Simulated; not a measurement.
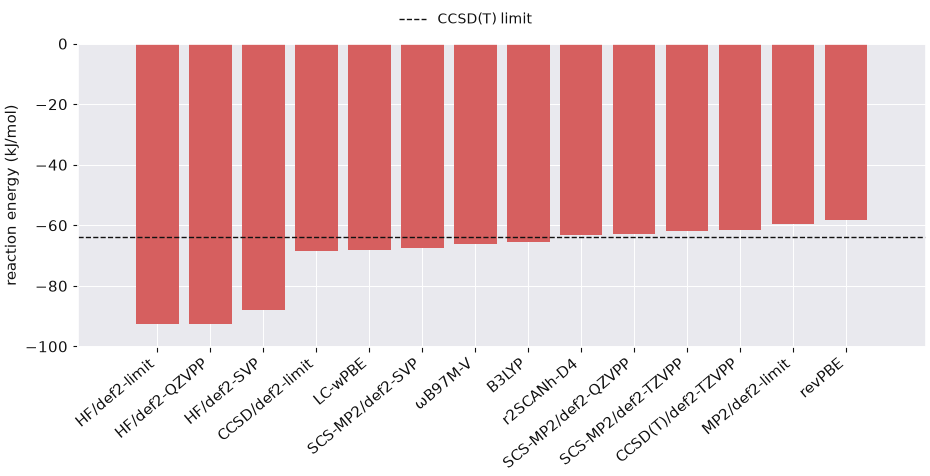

Electronic reaction energy of CH₄CdOS (C[S][Cd][OH]) + HBr (Br) → CdHOBr ([OH][Cd][Br]) + CH₄S (CS) (SMILES in brackets) at several levels (functionals in def2-TZVPP unless a basis is named), isolated molecules at PBE0-D4 triple-zeta geometries, minima by their frequencies, no zero-point or thermal terms. The line is frozen-core CCSD(T) at the basis limit (MP2 extrapolated from triple and quadruple zeta, plus CCSD(T) less MP2 in a smaller set). No dispersion term is added to LC-wPBE, B3LYP and revPBE. The distance of HF/def2-SVP, SCS-MP2/def2-SVP, SCS-MP2/def2-QZVPP, SCS-MP2/def2-TZVPP and CCSD(T)/def2-TZVPP to the limit includes basis error. Core potentials past Kr.

### What range do the values span, the line included?

From −92.6 kJ/mol (HF/def2-limit) to −58.1 kJ/mol (revPBE).

### Give the values.

```tsv
level	kJ/mol	less CCSD(T) limit
HF/def2-limit	−92.6	−28.8
HF/def2-QZVPP	−92.6	−28.8
HF/def2-SVP	−87.8	−24.0
CCSD/def2-limit	−68.5	−4.6
LC-wPBE	−68.0	−4.2
SCS-MP2/def2-SVP	−67.6	−3.8
ωB97M-V	−66.1	−2.3
B3LYP	−65.4	−1.5
r2SCANh-D4	−63.1	0.8
SCS-MP2/def2-QZVPP	−63.0	0.8
SCS-MP2/def2-TZVPP	−62.0	1.8
CCSD(T)/def2-TZVPP	−61.6	2.2
MP2/def2-limit	−59.4	4.4
revPBE	−58.1	5.7
CCSD(T) limit	−63.8	0.0
```

Note: no scalar relativity up to krypton; outer-core shells are correlated without core-valence functions, which makes the correlated values less sure; one conformer of each flexible molecule.
